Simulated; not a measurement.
# Eu (Im-3m) at temperature and pressure, part 3 of 5

Aim: how pressure changes the thermal expansion of Eu.

DFT PBE, scalar-relativistic, plane waves, PAW.

So far. Step 2 (Probe on a coarse mesh): The start is under -1.6 GPa at this level and looks like a metal on this mesh. Step 5 (Tight relaxation): The residual pressure is 0.0081 GPa, small enough for phonons.

The database entry behind the starting cell differs from later determinations by our own check (about 0.5 % long), so it need not match the best structure at ambient conditions.

## (6) A faulty attempt

This input was changed on purpose, to see how the program answers.

input.yaml

```yaml
crystal:
  lattice:
    - [-2.1926282178, 2.1926282178, 2.1926282178]
    - [2.1926282178, -2.1926282178, 2.1926282178]
    - [2.1926282178, 2.1926282178, -2.1926282178]
  atoms:
    - { symbol: Eu, position: [0.0, 0.0, 0.0], spin: 7.72 }
kpoints:
  mp_grid: { grid: [16, 16, 16] }
hamiltonian:
  xc: pbe
scf:
  occupations: { method: gaussian, width: 0.15 }
  lower_state_search: "off"
  max_iter: 100
output:
  eigenvalues: true
  populations: true
magnetization:
  spin_polarized: true
phonons:
  method: dfpt
  qmesh: [4, 4, 4]
  thermal_expansion: { tmax: 1000 }
```

Run with:

```bash
dft run input.yaml --threads 8 --pin off --max-ram 16384MiB --backend cpu --events-out ev --progress --plain --runs-dir out
```

Numbers of over 12 decimals in the logs are rounded to 6 here.

The program printed:

```text
Error: YAML parse error: error: line 24 column 24: unknown field `tmax`, expected one of pressure
  --> <input>:24:24
   |
22 |   method: dfpt
23 |   qmesh: [4, 4, 4]
24 |   thermal_expansion: { tmax: 1000 }
   |                        ^ unknown field `tmax`, expected one of pressure
```

Wall time 0.02 s (8 threads of Arm Neoverse V1, shared host); peak memory 0.023 GiB.

The program refused the input before any cycle.

The program's message: “Error: YAML parse error: error: line 24 column 24: unknown field `tmax`, expected one of pressure
  --> <input>:24:24
   |
22 |   method: dfpt
23 |   qmesh: [4, 4, 4]
24 |   thermal_expansion: { tmax: …”

The fault put into the input: a key of another program.

## (7) Relaxation under pressure, pressure 5 GPa

The study at pressure needs a start near its own equilibrium, so the cell is first relaxed to that pressure.

input.yaml, the sections that differ from step 6:

```yaml
scf:
  occupations: { method: gaussian, width: 0.15 }
  lower_state_search: "off"
output:
  forces: true
  stress: true
  eigenvalues: true
  populations: true
  write_density: true
  write_potential: true
  elf: true
  volumetric_format: npy
relax:
  adjacent_minimum: "off"
  f_tol: 0.001
  max_steps: 60
  cell: { stress_tol: 0.05, p_target: 5.0 }
# crystal, kpoints, hamiltonian, magnetization: as in step 6
# phonons: removed
```

The program printed:

```text
[...]
Crystal: 1 atoms, lattice volume = 42.165 Å³
Basis set: ecut = 420 eV, 791 PW (Γ), exchange–correlation on 54×54×54 points (8 copies of the dense FFT grid, shifted against one another)
Bands: 17, of which v1, the nominal top of the filled ones, is band 9 counted from 1 (8 counted from 0)
Symmetry: 48 space group operations
[...]
k-points: 145 of 4096
[...]
Starting moments: Σ|m| = 7.72 μB on 1 of 1 site
[...]
SCF iter   1: F=—  HF=-8764.566727 eV  |F-HF|=—  |Δ(HF+E_count)|=         —  Δρ=2.96e-1 (↑2.96e-1 ↓2.19e-1)  dr2=2.47e0  dr2_m=2.56e1  M=8.136 μB ∫|m|=8.136 μB  β_m=1.00  ethr=3.10e-3  ⟨swp⟩=5.0  Hψ=21248  notcnv=0
[...]
SCF iter  20: F=-8766.477212 eV  HF=-8766.477212 eV  |F-HF|=1.40e-8  |Δ(HF+E_count)|=   2.27e-6  Δρ=6.21e-6 (↑6.21e-6 ↓4.79e-6)  dr2=1.04e-8  dr2_m=9.26e-9  M=7.277 μB ∫|m|=7.277 μB  ethr=4.99e-10  ⟨swp⟩=10.9  Hψ=34034  notcnv=0
SCF 1 converged in 20 iterations: F = -8766.477212 eV  dr2 = 1.04e-8
[...]
relax step   1: F+E_penalty+E_count = -8766.47721212 eV  Δ(F+E_penalty+E_count) = +0.000e0 eV  max|allowed force component| = 0.000e0 eV/Å  Δτ_max = 0.0000 Å  P = +0.009 GPa  Ω = 42.165 Å³  (20 SCF iters, dr2 threshold 1.00e-7 eV, accepted)
Crystal: 1 atoms, lattice volume = 37.123 Å³
Basis set: ecut = 420 eV, 683 PW (Γ), exchange–correlation on 54×54×54 points (8 copies of the dense FFT grid, shifted against one another)
[...]
SCF iter   9: F=-8766.448047 eV  HF=-8766.448047 eV  |F-HF|=2.34e-8  |Δ(HF+E_count)|=   7.44e-8  Δρ=8.27e-6 (↑8.27e-6 ↓1.76e-6)  dr2=2.15e-8  dr2_m=6.23e-9  M=7.218 μB ∫|m|=7.218 μB  ethr=5.88e-10  ⟨swp⟩=8.2  Hψ=29799  notcnv=0
SCF 2 converged in 9 iterations: F = -8766.448047 eV  dr2 = 2.15e-8
[...]
relax step   2: F+E_penalty+E_count = -8766.44804711 eV  Δ(F+E_penalty+E_count) = +2.917e-2 eV  max|allowed force component| = 0.000e0 eV/Å  Δτ_max = 0.0000 Å  P = +2.221 GPa  Ω = 37.123 Å³  energy of the carried Pulay correction = +2.548e-3 eV  (9 SCF iters, dr2 threshold 1.00e-7 eV, accepted)
Crystal: 1 atoms, lattice volume = 32.294 Å³
Basis set: ecut = 420 eV, 627 PW (Γ), exchange–correlation on 54×54×54 points (8 copies of the dense FFT grid, shifted against one another)
[...]
SCF iter   9: F=-8766.332679 eV  HF=-8766.332679 eV  |F-HF|=4.76e-9  |Δ(HF+E_count)|=   7.53e-8  Δρ=2.69e-6 (↑1.60e-6 ↓2.69e-6)  dr2=2.46e-9  dr2_m=8.49e-10  M=7.175 μB ∫|m|=7.175 μB  ethr=5.88e-10  ⟨swp⟩=8.2  Hψ=28909  notcnv=0
SCF 3 converged in 9 iterations: F = -8766.332679 eV  dr2 = 2.46e-9
relax step   3: F+E_penalty+E_count = -8766.33267869 eV  Δ(F+E_penalty+E_count) = +1.154e-1 eV  max|allowed force component| = 0.000e0 eV/Å  Δτ_max = 0.0000 Å  P = +5.978 GPa  Ω = 32.294 Å³  energy of the carried Pulay correction = +5.597e-3 eV  (9 SCF iters, dr2 threshold 1.00e-7 eV, accepted)
[...]
relax step   4: F+E_penalty+E_count = -8766.37026716 eV  Δ(F+E_penalty+E_count) = -3.759e-2 eV  max|allowed force component| = 0.000e0 eV/Å  Δτ_max = 0.0000 Å  P = +4.906 GPa  Ω = 33.426 Å³  energy of the carried Pulay correction = +4.817e-3 eV  (8 SCF iters, dr2 threshold 1.00e-7 eV, accepted)
[...]
relax step   5: F+E_penalty+E_count = -8766.36716770 eV  Δ(F+E_penalty+E_count) = +3.099e-3 eV  max|allowed force component| = 0.000e0 eV/Å  Δτ_max = 0.0000 Å  P = +4.997 GPa  Ω = 33.323 Å³  energy of the carried Pulay correction = +4.886e-3 eV  (6 SCF iters, dr2 threshold 2.22e-8 eV, accepted)
[...]
relax step   6: F+E_penalty+E_count = -8766.36387479 eV  Δ(F+E_penalty+E_count) = +3.293e-3 eV  max|allowed force component| = 0.000e0 eV/Å  Δτ_max = 0.0000 Å  P = +4.914 GPa  Ω = 33.323 Å³  stress off target by 8.58e-2 GPa  SCF on the basis re-selected at this cell (its energy is not comparable with the rows above)  (9 SCF iters)
[...]
relax step   7: F+E_penalty+E_count = -8766.36093963 eV  Δ(F+E_penalty+E_count) = +2.935e-3 eV  max|allowed force component| = 0.000e0 eV/Å  Δτ_max = 0.0000 Å  P = +5.000 GPa  Ω = 33.227 Å³  energy of the carried Pulay correction = +4.525e-5 eV  (6 SCF iters, dr2 threshold 1.84e-8 eV, accepted)
[...]
SCF iter   7: F=-8766.360892 eV  HF=-8766.360892 eV  |F-HF|=3.64e-12  |Δ(HF+E_count)|=  1.27e-11  Δρ=7.19e-8 (↑7.19e-8 ↓2.51e-8)  dr2=1.78e-12  dr2_m=3.98e-13  M=7.181 μB ∫|m|=7.181 μB  ethr=1.00e-12  ⟨swp⟩=5.2  Hψ=20537  notcnv=0
SCF 8 converged in 7 iterations: F = -8766.360892 eV  dr2 = 1.78e-12
relax step   8: F+E_penalty+E_count = -8766.36089197 eV  Δ(F+E_penalty+E_count) = +4.767e-5 eV  max|allowed force component| = 0.000e0 eV/Å  Δτ_max = 0.0000 Å  P = +5.000 GPa  Ω = 33.227 Å³  stress off target by 1.52e-4 GPa  SCF on the basis re-selected at this cell (its energy is not comparable with the rows above)  (7 SCF iters)
[...]
SCF converged after 7 iterations
Magnetization: 7.1812 μB (12.0906 up, 4.9094 down)
Absolute magnetization: 7.1812 μB (∫|ρ↑−ρ↓|, with the PAW one-centre terms)
[...]
Per-site moments (μB) at R_I (Å): [(6.919893, 1.446974)]
Free energy (F): -8766.360892 eV
[...]
Internal energy: -8766.347882 eV  (E = F + TS)
E sigma→0 (E₀):  -8766.354387 eV
Entropy (-TS):   -0.013010 eV (-13.010 meV/atom)
Fermi energy:    11.970910 eV
[...]
--- Stress (GPa, compression-positive) ---
        4.999848       0.000000       0.000000
       -0.000000       4.999848      -0.000000
       -0.000000      -0.000000       4.999848
  P = ⅓ Tr σ = 4.9998 GPa (49.998 kbar)
--- Band table (eV; the first three rows and the last of 290) ---
  k-point 0 ↑: bands = [... 5 lower, 11.3419, 11.3419, 11.3419, 11.6028, 11.6028, 11.6028, 11.6626, 13.9786, ... 4 higher]
  k-point 1 ↑: bands = [... 5 lower, 11.3389, 11.3440, 11.3457, 11.5941, 11.5978, 11.5990, 11.6486, 13.8960, ... 4 higher]
  k-point 2 ↑: bands = [... 5 lower, 11.3307, 11.3491, 11.3575, 11.5714, 11.5721, 11.5898, 11.6295, 13.6733, ... 4 higher]
  k-point 144 ↓: bands = [... 5 lower, 11.1096, 15.8923, 15.8923, 15.8923, 15.8996, 16.3916, 16.3916, 16.3916, ... 4 higher]
--- Relaxed structure (6 steps of the walk, 6 accepted, 2 SCFs on fresh bases) ---
[...]
cell:  # Å, volume = 33.2268 Å³
    - [-2.025238, 2.025238, 2.025238]
    - [2.025238, -2.025238, 2.025238]
    - [2.025238, 2.025238, -2.025238]
  atoms:
    - { symbol: Eu, position: [0.0, 0.0, 0.0] }
--- Löwdin populations: 1 site ---
  site symbol       q [e]    m [muB]
     0     Eu     16.9892     7.1763
  spilling = 0.000633 (of n_electrons = 17.000000)
```

Wall time 15 s (8 threads); peak memory 0.52 GiB.

Step by step:

```csv
step,energy less that of the first step (eV),largest force component (eV/Å),pressure (GPa),volume (Å³)
1,0.0000,0.0000,0.01,42.17
2,0.0292,0.0000,2.22,37.12
3,0.1445,0.0000,5.98,32.29
4,0.1069,0.0000,4.91,33.43
5,0.1100,0.0000,5.00,33.32
6*,0.1133,0.0000,4.91,33.32
7,0.1163,0.0000,5.00,33.23
8*,0.1163,0.0000,5.00,33.23
```

Relaxation steps marked * repeat the geometry before them on a plane-wave basis chosen anew for their cell, so energy and pressure can jump there.

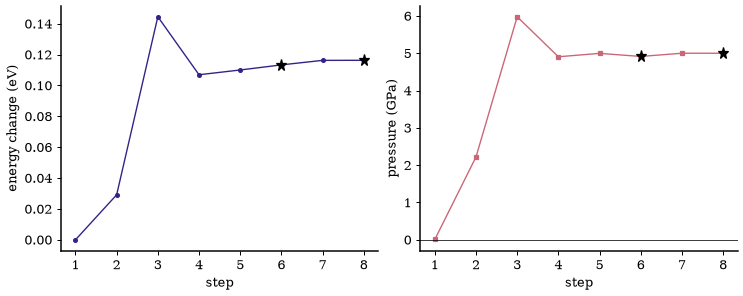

Energy and pressure along the relaxation. Stars mark steps on a basis chosen anew.

```csv
"conventional cell, symmetrised",before,after,change
a (Å),4.385,4.050,-7.6 %
b (Å),4.385,4.050,-7.6 %
c (Å),4.385,4.050,-7.6 %
volume (Å³/atom),42.17,33.23,-21.2 %
```

Final coordinates:

```
Eu
1.0
    -2.02524    2.02524    2.02524
     2.02524   -2.02524    2.02524
     2.02524    2.02524   -2.02524
Eu
1
Cartesian
  0.0000 0.0000 0.0000
```

Numbers from this step:

```yaml
magnetization: 7.181 μB
absolute_magnetization: 7.181 μB
site_moments: 6.920 μB
pressure: 5.000 GPa
volume_per_atom: 33.23 Å³/atom
```

Site moment by atom:

```csv
atom,site moment (μB)
Eu1,6.92
```

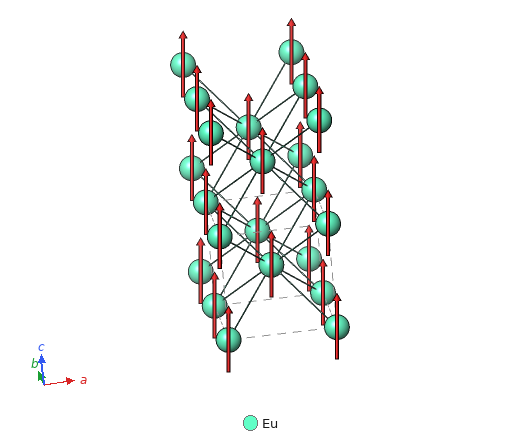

Site moment as arrows, the longest 6.92 μB. Up and down stand for the sign. Arrows give size and sign along the axis of quantisation, drawn up and down the page. 1×2×2 conventional cells are drawn. Some periodic images of atoms are drawn too.

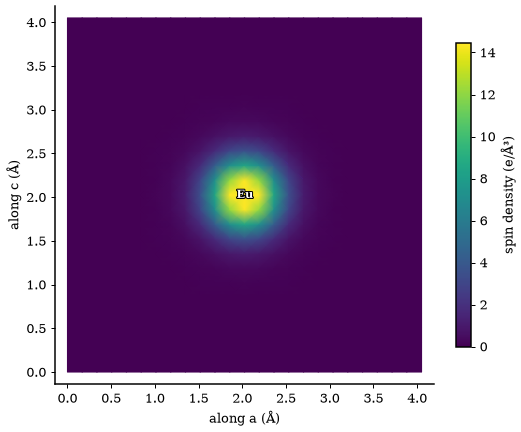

Spin density in the ac plane of the conventional cell at fractional y = 0.000, with atoms of Eu within 0.2 Å of it. The map starts off the cell's origin, so that atoms lie inside it.

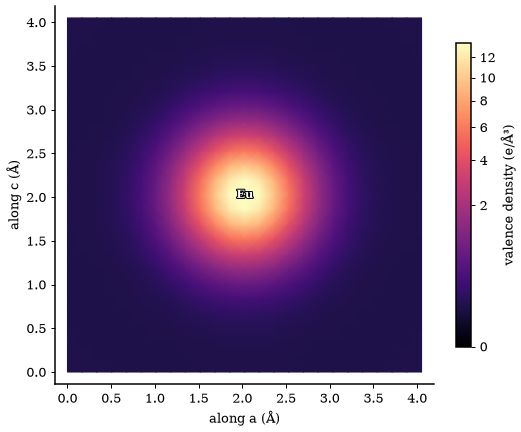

Valence density in the ac plane of the conventional cell at fractional y = 0.000, with atoms of Eu within 0.2 Å of it. It is the smooth field of the valence electrons, not physical close to the nuclei. The map starts off the cell's origin, so that atoms lie inside it. The colour scale is stretched toward low values.

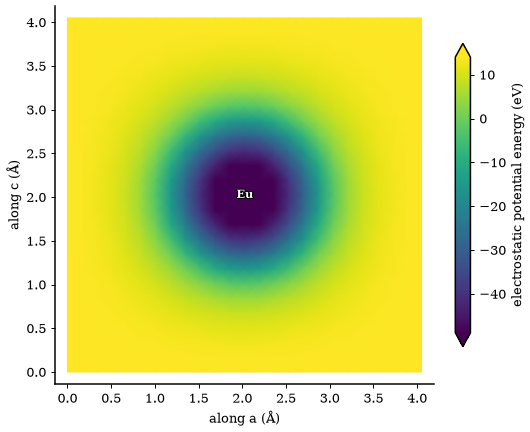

Electrostatic potential energy in the ac plane of the conventional cell at fractional y = 0.000, with atoms of Eu within 0.2 Å of it. With pseudopotentials it is smooth inside the atoms' cores, unlike the true potential. The map starts off the cell's origin, so that atoms lie inside it.

(Part 3 of 5 ends here.)

[Logs are printed without paths, hosts, clocks, repeated set-up lines and the standing remarks that a program may print on its own settings, such as how far it seeks lower states.]

[Hosts, paths, dates, database ids (printed as entryN), source tags and the programs' standing remarks are cut or masked in the printed files.]

[A step with changed settings may run another functional than the one named; its input shows which.]

[Pressures of single members of a volume series are the stress at the run's cutoff; with an incomplete basis they can lie off −dE/dV of the same runs, and they are not shown converged.]
